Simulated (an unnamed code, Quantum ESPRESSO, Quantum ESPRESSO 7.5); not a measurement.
## Conductance against width: vacuum gaps between two Cu(111) faces

Wanted: T at the Fermi level along a series, and its decay constant, for vacuum gaps between two Cu(111) faces.

Main program and level: Quantum ESPRESSO 7.5; plane-wave DFT, PBE, PseudoDojo norm-conserving pseudopotentials (cross-check by the unnamed code with PAW datasets).

In doubt: a PseudoDojo file used here is known to give poor structures and forces, which bears on pressures, cells, forces and phonons.

## Step 1: Set-up

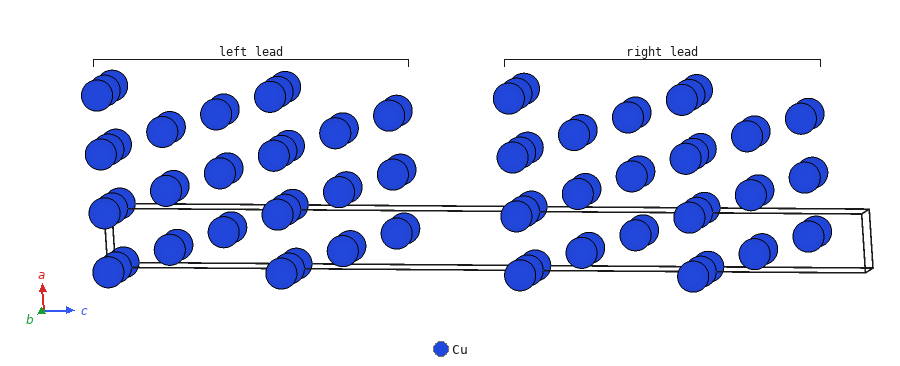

The starting structure, seen from the side, with the c axis across the page (copper blue). 3×2×1 cells are drawn. Some periodic images of atoms are drawn too.

The cell holds 12 atoms: 12 Cu. Cell: a = 2.574 Å, b = 2.574 Å, c = 27.617 Å, α = 90.0°, β = 90.0°, γ = 60.0°. It derives from Cu. Regions: left lead, 6 atoms (6 Cu); right lead, 6 atoms (6 Cu). The structure is stacked along c, and the current runs across the ab planes.

## Step 2: Self-consistent run, 4.5 Å

One periodic cell holds a stretch of lead, the junction and more lead; the atoms stay as built.

Input file j0.scf.in:

```
&control
  prefix = 'j0.scf'
  outdir = './out'
  pseudo_dir = './pseudo'
  calculation = 'scf'
  tprnfor = .true.
/
&system
  ibrav = 0
  nat = 12
  ntyp = 1
  ecutwfc = 84
  ecutrho = 336
  occupations = 'smearing'
  smearing = 'mv'
  degauss = 0.01
/
&electrons
  conv_thr = 1e-07
  mixing_beta = 0.25
  electron_maxstep = 120
  mixing_mode = 'local-TF'
/
ATOMIC_SPECIES
  Cu  63.5460  Cu.dojo-sr-pbe-0.4.1-standard.upf
CELL_PARAMETERS angstrom
  2.57386868351903 0.00000000000000 0.00000000000000
  1.28693434175952 2.22903566593269 0.00000000000000
  0.00000000000000 0.00000000000000 27.61710477835262
ATOMIC_POSITIONS crystal
  Cu  0.000000000000 0.000000000000 0.000000000000
  Cu  0.333333333000 0.333333333000 0.076096136677
  Cu  0.666666667000 0.666666667000 0.152192273355
  Cu  0.000000000000 0.000000000000 0.228288410032
  Cu  0.333333333000 0.333333333000 0.304384546710
  Cu  0.666666667000 0.666666667000 0.380480683387
  Cu  0.000000000000 0.000000000000 0.543423179935
  Cu  0.333333333000 0.333333333000 0.619519316613
  Cu  0.666666667000 0.666666667000 0.695615453290
  Cu  0.000000000000 0.000000000000 0.771711589968
  Cu  0.333333333000 0.333333333000 0.847807726645
  Cu  0.666666667000 0.666666667000 0.923903863323
K_POINTS automatic
  11 11 1 0 0 0
```

Launch:

```
> OMP_NUM_THREADS=1 mpirun -n 4 pw.x -nk 4 -in j0.scf.in > j0.scf.out
```

Output:

```text
Program PWSCF v.7.5 starts
[citation notice left out]

     Parallel version (MPI & OpenMP), running on       4 processor cores
     Number of MPI processes:                 4
     Threads/MPI process:                     1

     MPI processes distributed on     1 nodes
[...]
Current dimensions of program PWSCF are:
     Max number of different atomic species (ntypx) = 10
     Max number of k-points (npk) =  40000
     Max angular momentum in pseudopotentials (lmaxx) =  4
     Message from routine setup:
     using ibrav=0 with symmetry is DISCOURAGED, use correct ibrav instead

     K-points division:     npool     =       4
     Subspace diagonalization in iterative solution of the eigenvalue problem:
     a serial algorithm will be used

     G-vector sticks info
     --------------------
     sticks:   dense  smooth     PW     G-vecs:    dense   smooth      PW
     Sum         559     559    163               111203   111203   18691

     Using Slab Decomposition

     bravais-lattice index     =            0
     lattice parameter (alat)  =       4.8639  a.u.
     unit-cell volume          =    1069.2473 (a.u.)^3
     number of atoms/cell      =           12
     number of atomic types    =            1
     number of electrons       =       228.00
     number of Kohn-Sham states=          137
     kinetic-energy cutoff     =      84.0000  Ry
     charge density cutoff     =     336.0000  Ry
     scf convergence threshold =      1.0E-07
     mixing beta               =       0.2500
     number of iterations used =            8  local-TF  mixing
     Exchange-correlation= PBE
                           (   1   4   3   4   0   0   0)

     celldm(1)=   4.863907  celldm(2)=   0.000000  celldm(3)=   0.000000
     celldm(4)=   0.000000  celldm(5)=   0.000000  celldm(6)=   0.000000

     crystal axes: (cart. coord. in units of alat)
               a(1) = (   1.000000   0.000000   0.000000 )
               a(2) = (   0.500000   0.866025   0.000000 )
               a(3) = (   0.000000   0.000000  10.729803 )

     reciprocal axes: (cart. coord. in units 2 pi/alat)
               b(1) = (  1.000000 -0.577350  0.000000 )
               b(2) = (  0.000000  1.154701  0.000000 )
               b(3) = (  0.000000  0.000000  0.093198 )

     PseudoPot. # 1 for Cu read from file:
     ./pseudo/Cu.dojo-sr-pbe-0.4.1-standard.upf
     Pseudo is Norm-conserving + core correction, Zval = 19.0
     Generated using ONCVPSP code by D. R. Hamann
     Using radial grid of 1492 points,  6 beta functions with:
                l(1) =   0
                l(2) =   0
                l(3) =   1
                l(4) =   1
                l(5) =   2
                l(6) =   2

     atomic species   valence    mass     pseudopotential
     Cu               19.00    63.54600     Cu( 1.00)

      6 Sym. Ops. (no inversion) found

   Cartesian axes

     site n.     atom                  positions (alat units)
         1        Cu     tau(   1) = (   0.0000000   0.0000000   0.0000000  )
         2        Cu     tau(   2) = (   0.5000000   0.2886751   0.8164966  )
         3        Cu     tau(   3) = (   1.0000000   0.5773503   1.6329932  )
         4        Cu     tau(   4) = (   0.0000000   0.0000000   2.4494897  )
         5        Cu     tau(   5) = (   0.5000000   0.2886751   3.2659863  )
         6        Cu     tau(   6) = (   1.0000000   0.5773503   4.0824829  )
         7        Cu     tau(   7) = (   0.0000000   0.0000000   5.8308238  )
         8        Cu     tau(   8) = (   0.5000000   0.2886751   6.6473204  )
         9        Cu     tau(   9) = (   1.0000000   0.5773503   7.4638170  )
        10        Cu     tau(  10) = (   0.0000000   0.0000000   8.2803136  )
        11        Cu     tau(  11) = (   0.5000000   0.2886751   9.0968102  )
        12        Cu     tau(  12) = (   1.0000000   0.5773503   9.9133068  )

     number of k points=    16  Marzari-Vanderbilt smearing, width (Ry)=  0.0100
                       cart. coord. in units 2pi/alat
        k(    1) = (   0.0000000   0.0000000   0.0000000), wk =   0.0165289
        k(    2) = (   0.0000000   0.1049728   0.0000000), wk =   0.0991736
        k(    3) = (   0.0000000   0.2099456   0.0000000), wk =   0.0991736
        k(    4) = (   0.0000000   0.3149183   0.0000000), wk =   0.0991736
        k(    5) = (   0.0000000   0.4198911   0.0000000), wk =   0.0991736
        k(    6) = (   0.0000000   0.5248639   0.0000000), wk =   0.0991736
        k(    7) = (   0.0909091   0.1574592   0.0000000), wk =   0.0991736
        k(    8) = (   0.0909091   0.2624319   0.0000000), wk =   0.1983471
        k(    9) = (   0.0909091   0.3674047   0.0000000), wk =   0.1983471
        k(   10) = (   0.0909091   0.4723775   0.0000000), wk =   0.1983471
[...]
k(   16) = (   0.2727273  -0.5773503   0.0000000), wk =   0.0991736

     Dense  grid:   111203 G-vectors     FFT dimensions: (  30,  30, 320)

     Estimated max dynamical RAM per process >     378.72 MB

     Estimated total dynamical RAM >       1.40 GB

     Initial potential from superposition of free atoms

     starting charge     227.9962, renormalised to     228.0000
     Starting wfcs are  120 randomized atomic wfcs +   17 random wfcs

     total cpu time spent up to now is        5.1 secs

     per-process dynamical memory:   245.8 Mb

     Self-consistent Calculation

     iteration #  1     ecut=    84.00 Ry     beta= 0.25
     Davidson diagonalization with overlap
     ethr =  1.00E-02,  avg # of iterations =  3.1

     total cpu time spent up to now is       22.2 secs

     total energy              =   -4550.68430288 Ry
     estimated scf accuracy    <       2.99004355 Ry

     iteration #  2     ecut=    84.00 Ry     beta= 0.25
[...]
total energy              =   -4550.33675852 Ry
     estimated scf accuracy    <       1.10924555 Ry

     iteration #  3     ecut=    84.00 Ry     beta= 0.25
[...]
total energy              =   -4550.52635811 Ry
     estimated scf accuracy    <       0.05521217 Ry

     iteration #  4     ecut=    84.00 Ry     beta= 0.25
[...]
c_bands:  3 eigenvalues not converged
[...]
total energy              =   -4550.52048015 Ry
     estimated scf accuracy    <       0.04921906 Ry

     iteration #  5     ecut=    84.00 Ry     beta= 0.25
[...]
total energy              =   -4550.52137377 Ry
[...]
12.2234  12.2269  12.2327  12.2517  12.2526  12.2624  12.2645  12.2935
    12.3010  12.3133  12.3221  12.3304  12.3417  12.3607  12.3774  12.3869
    12.4048  12.4798  12.5237  12.5652  12.6298  12.6309  12.7166  12.8343
    12.8394  12.8969  12.9056  12.9608  12.9738  13.0201  13.0257  13.0698
    13.0984  13.1299  13.1322  13.2092  13.2165  13.3170  13.3653  13.4181
    13.4243  13.5030  13.5846  13.5881  13.6428  14.0335  14.3492  15.0645
    15.6499  19.3213  19.9163  21.9658  22.1234  25.0205  25.2570  28.4872
    28.8687  32.2934  32.6488  32.6732  32.8090  33.0697  33.4467  33.8956
    34.3535

          k = 0.0000 0.2099 0.0000 ( 13852 PWs)   bands (ev):

   -97.4765 -97.4763 -97.4749 -97.4738 -97.4706 -97.4679 -97.4668 -97.4654
   -97.4318 -97.4318 -97.1299 -97.1299 -54.9104 -54.9047 -54.8965 -54.8858
   -54.8772 -54.8719 -54.8669 -54.8645 -54.8609 -54.8586 -54.8527 -54.8523
   -54.8515 -54.8514 -54.8490 -54.8487 -54.8470 -54.8436 -54.8413 -54.8367
   -54.8359 -54.8350 -54.8326 -54.8297 -54.8242 -54.8239 -54.8153 -54.8153
   -54.8012 -54.8012 -54.5400 -54.5400 -54.5236 -54.5236 -54.4835 -54.4834
     6.8664   7.0347   7.3108   7.6929   8.1437   8.6831   9.2179   9.7878
    10.2099  10.5194  10.6423  10.6801  11.5181  11.5892  11.6738  11.7030
    11.7353  11.7827  11.8001  11.8693  11.8971  11.9453  11.9602  12.0365
    12.0956  12.1566  12.1859  12.2542  12.3043  12.3134  12.3225  12.3248
    12.3413  12.3757  12.4066  12.4553  12.4702  12.4895  12.4948  12.5356
    12.5479  12.5501  12.5848  12.6330  12.6351  12.6781  12.6990  12.7650
    12.7751  12.8354  12.8391  12.8993  12.9148  12.9883  13.0350  13.0558
    13.1120  13.1413  13.1650  13.2333  13.2768  13.3259  13.4271  13.5155
    13.5619  13.5890  13.5956  13.8294  14.2145  14.8713  15.3560  16.4464
    16.6980  19.7270  20.3673  22.5422  22.7264  25.6683  25.8459  28.3472
    28.4639  28.6775  29.1032  29.1968  29.5127  29.6443  30.1911  30.7787
    31.5844

          k = 0.0000 0.3149 0.0000 ( 13886 PWs)   bands (ev):

   -97.4735 -97.4734 -97.4720 -97.4712 -97.4683 -97.4660 -97.4652 -97.4639
   -97.4295 -97.4295 -97.1276 -97.1276 -54.9046 -54.9010 -54.8985 -54.8953
   -54.8904 -54.8898 -54.8866 -54.8828 -54.8775 -54.8755 -54.8691 -54.8606
   -54.8577 -54.8574 -54.8546 -54.8541 -54.8526 -54.8474 -54.8467 -54.8416
   -54.8400 -54.8396 -54.8375 -54.8369 -54.8366 -54.8330 -54.8224 -54.8223
   -54.8064 -54.8064 -54.5609 -54.5608 -54.5289 -54.5289 -54.4814 -54.4813
     8.0494   8.1985   8.4416   8.7707   9.1498   9.5811   9.9895  10.3851
    10.6888  10.9042  11.0511  11.0786  11.1972  11.2509  11.3284  11.4255
    11.5348  11.6486  11.7048  11.7443  11.7877  11.8542  11.8615  11.9033
    11.9827  12.1093  12.1952  12.2606  12.2974  12.3194  12.3205  12.3593
    12.3739  12.4200  12.4597  12.4842  12.5325  12.5651  12.5735  12.6490
    12.6690  12.7440  12.8006  12.8584  12.9053  12.9155  12.9503  12.9605
    12.9887  12.9980  13.0042  13.0397  13.1008  13.1086  13.1614  13.2140
    13.2537  13.2762  13.3064  13.3353  13.3570  13.4359  13.4914  13.5269
    13.5975  13.6073  13.9066  14.3671  14.9541  15.8331  16.5185  17.9420
    18.1010  20.5439  21.1876  23.3190  23.6303  24.3025  24.7334  24.8669
    25.2357  25.6502  26.2592  26.6645  26.8284  27.1092  27.6763  28.3605
    29.4061

          k = 0.0000 0.4199 0.0000 ( 13908 PWs)   bands (ev):

   -97.4707 -97.4707 -97.4692 -97.4687 -97.4660 -97.4643 -97.4638 -97.4628
   -97.4274 -97.4274 -97.1254 -97.1254 -54.9150 -54.9138 -54.9109 -54.9095
   -54.9059 -54.9045 -54.9008 -54.8964 -54.8843 -54.8786 -54.8719 -54.8651
   -54.8633 -54.8629 -54.8600 -54.8598 -54.8578 -54.8541 -54.8516 -54.8494
   -54.8463 -54.8462 -54.8439 -54.8418 -54.8410 -54.8370 -54.8247 -54.8246
   -54.8113 -54.8112 -54.5800 -54.5799 -54.5338 -54.5338 -54.4794 -54.4793
     9.3695   9.4684   9.6239   9.8117  10.0046  10.1923  10.3664  10.5436
    10.7288  10.9097  10.9511  10.9959  11.0527  11.0888  11.1328  11.2087
    11.3369  11.4718  11.6151  11.7731  11.9263  12.0113  12.0733  12.1289
    12.1669  12.1991  12.2122  12.2280  12.2496  12.2886  12.3144  12.3766
    12.3860  12.4732  12.5124  12.6580  12.6931  12.8132  12.8888  12.9657
    13.0294  13.1019  13.1547  13.2077  13.2833  13.2916  13.2982  13.3159
    13.3405  13.3457  13.3702  13.3769  13.4105  13.4179  13.4245  13.4325
    13.4577  13.5278  13.5289  13.5610  13.5723  13.5963  13.5986  13.6651
    13.6669  13.8895  14.4950  15.1994  15.9922  16.9680  17.8430  19.0137
    19.9171  20.4372  20.7039  21.0649  21.6028  22.0627  22.4315  23.0066
    23.2407  23.5625  24.1683  24.7966  25.0486  25.6586  25.8897  26.5901
    27.6910

          k = 0.0000 0.5249 0.0000 ( 13910 PWs)   bands (ev):

   -97.4691 -97.4691 -97.4673 -97.4670 -97.4646 -97.4634 -97.4631 -97.4624
   -97.4262 -97.4262 -97.1242 -97.1242 -54.9259 -54.9249 -54.9208 -54.9180
   -54.9169 -54.9144 -54.9113 -54.9090 -54.8798 -54.8795 -54.8700 -54.8666
   -54.8661 -54.8648 -54.8632 -54.8617 -54.8608 -54.8589 -54.8545 -54.8536
   -54.8495 -54.8488 -54.8464 -54.8444 -54.8434 -54.8397 -54.8258 -54.8258
   -54.8141 -54.8141 -54.5913 -54.5913 -54.5367 -54.5367 -54.4782 -54.4781
    10.0663  10.1535  10.2893  10.3349  10.3861  10.4372  10.4656  10.5367
    10.6509  10.7922  10.8159  10.8657  10.9375  10.9828  11.0199  11.0962
    11.2271  11.3823  11.5673  11.7751  11.9509  12.0632  12.1169  12.1363
    12.1637  12.1698  12.2100  12.2290  12.3343  12.3698  12.4019  12.4721
    12.6332  12.6568  12.7104  12.8091  12.9595  12.9894  13.0714  13.1663
    13.2686  13.3221  13.4401  13.4409  13.5027  13.5036  13.5080  13.5114
    13.5214  13.5252  13.5354  13.5546  13.5730  13.5847  13.6051  13.6185
    13.6342  13.6545  13.8450  13.8451  13.9535  14.3130  14.6541  14.9141
    15.0948  15.2940  15.6368  16.1720  16.6263  17.0883  17.3000  17.4473
    18.9127  19.1332  19.4394  19.9738  20.2820  20.8466  21.4659  22.0751
    22.2977  22.8593  22.9861  23.6636  24.2740  24.8042  25.1420  25.5791
    26.6281

[...]
the Fermi energy is    15.0830 ev

!    total energy              =   -4550.52210720 Ry
     estimated scf accuracy    <       0.00000002 Ry
     smearing contrib. (-TS)   =       0.00012760 Ry
     internal energy E=F+TS    =   -4550.52223480 Ry

     The total energy is F=E-TS. E is the sum of the following terms:
     one-electron contribution =   -4688.88439168 Ry
     hartree contribution      =    2462.01518318 Ry
     xc contribution           =    -559.61938140 Ry
     ewald contribution        =   -1764.03364490 Ry

     convergence has been achieved in  14 iterations

     Forces acting on atoms (cartesian axes, Ry/au):

     atom    1 type  1   force =     0.00000000    0.00000000    0.00131064
     atom    2 type  1   force =     0.00000000    0.00000000   -0.00127817
     atom    3 type  1   force =     0.00000000    0.00000000    0.00045008
     atom    4 type  1   force =     0.00000000    0.00000000    0.00109488
     atom    5 type  1   force =     0.00000000    0.00000000    0.00471901
     atom    6 type  1   force =     0.00000000    0.00000000   -0.00015508
     atom    7 type  1   force =     0.00000000    0.00000000    0.00019474
     atom    8 type  1   force =     0.00000000    0.00000000   -0.00476078
     atom    9 type  1   force =     0.00000000    0.00000000   -0.00109170
     atom   10 type  1   force =     0.00000000    0.00000000   -0.00042136
     atom   11 type  1   force =     0.00000000    0.00000000    0.00123142
     atom   12 type  1   force =     0.00000000    0.00000000   -0.00129368

     Total force =     0.007369     Total SCF correction =     0.000389

[...]
=------------------------------------------------------------------------------=
   JOB DONE.
=------------------------------------------------------------------------------=
```

It took 3.7 min on 4 MPI ranks of Arm Neoverse V2, shared host; peak memory 1.7 GiB; 15 min of CPU time.

This step gave:

| Quantity | Value |
| --- | --- |
| free energy | -61913.0073 eV |
| Fermi energy | 15.08 eV |

The run needed 14 iterations to bring the estimated error under 1e-07 Ry; the largest force on any atom, held or free, is 0.12 eV/Å.

[end of part 1 of 4]

[Logs are printed without paths, hosts, clocks, repeated set-up lines and the standing remarks that a program may print on its own settings, such as how far it seeks lower states.]

[Hosts, paths, dates, database ids (printed as entryN), source tags and the programs' standing remarks are cut or masked in the printed files.]

[Maps of the electrostatic potential energy from the unnamed code leave out the sawtooth potential of an applied field or a dipole correction, so their vacuum need not be flat; planar profiles and work functions include it.]
